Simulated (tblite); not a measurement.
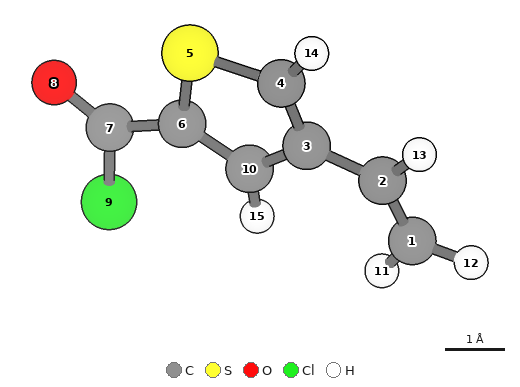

C₇H₅ClOS, before the relaxation. Style: ball-and-stick. Shown from a free direction.

Computed with GFN2-xTB geometry optimisation, gas phase in tblite.

```xyz
15

C    -2.4972   -1.1385    0.1455
C    -2.0176    0.1140    0.0926
C    -0.6206    0.4701    0.0277
C    -0.2302    1.7992   -0.0244
S     1.4669    1.9540   -0.0999
C     1.7032    0.2540   -0.0978
C     3.0750   -0.2647   -0.1631
O     4.0754    0.4554   -0.2178
Cl    3.1919   -2.0255   -0.1385
C     0.4895   -0.4116   -0.0173
H    -1.8820   -2.0215    0.1246
H    -3.5819   -1.3001    0.2067
H    -2.7413    0.9259    0.1385
H    -0.8430    2.6790    0.0010
H     0.4077   -1.4818    0.0004
```

### Where does the relaxation end?

The energy falls by 3.58 kcal/mol in 39 geometry steps. The atom that moves furthest after the best rigid fit is Cl9 (0.12 Å). Largest moves by element: Cl 0.12 Å, O 0.09 Å, H 0.08 Å, C 0.05 Å, S 0.05 Å. Among the contacts that change: C7–O8 1.234 → 1.190 Å, C6–C7 1.468 → 1.435 Å, S5–C6 1.716 → 1.742 Å, C1–H12 1.098 → 1.076 Å. Among the angles between lasting bonds that change: C6–C7–O8 123.6° → 128.4°, C3–C2–H13 117.5° → 114.7°, C1–C2–H13 117.2° → 119.9°.

Step by step:

```
step  E − E(0), kcal/mol
   0                0.00
   1               -1.48
   2               -2.89
   3               -3.07
   4               -3.26
   5               -3.32
   6               -3.36
   7               -3.39
   8               -3.42
   9               -3.44
  10               -3.46
  12               -3.47
  13               -3.48
  15               -3.50
  16               -3.51
  18               -3.53
  19               -3.54
  21               -3.54
  22               -3.55
  24               -3.56
  25               -3.56
  27               -3.57
  28               -3.57
  30               -3.57
  31               -3.57
  33               -3.57
  34               -3.58
  36               -3.58
  37               -3.58
  39               -3.58
```

Final geometry:

```xyz
15

C    -2.4678   -1.1477    0.1438
C    -2.0175    0.1002    0.1033
C    -0.6206    0.4877    0.0244
C    -0.2149    1.8038   -0.0172
S     1.4742    1.9993   -0.1088
C     1.6903    0.2709   -0.0940
C     3.0290   -0.2421   -0.1563
O     4.0511    0.3652   -0.2183
Cl    3.0683   -2.0238   -0.1323
C     0.4868   -0.3861   -0.0210
H    -1.8124   -2.0009    0.1200
H    -3.5211   -1.3590    0.2025
H    -2.7154    0.9269    0.1296
H    -0.8476    2.6704    0.0028
H     0.4135   -1.4571   -0.0005
```

After the run, drawn alike:

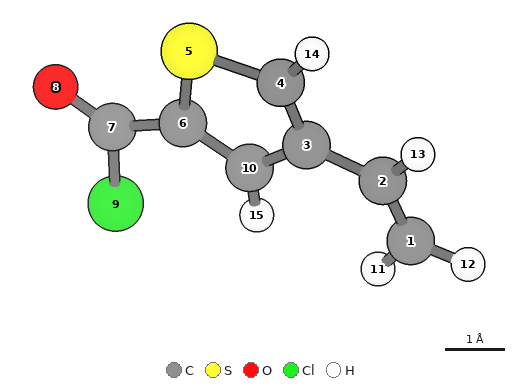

Timing: the GFN2-xTB geometry optimisation behind this (15 atoms in its input) took 0.34 s of wall time on one thread of Arm Neoverse V1, with a peak memory of 0.18 GiB. The host was shared, so the time is rough.
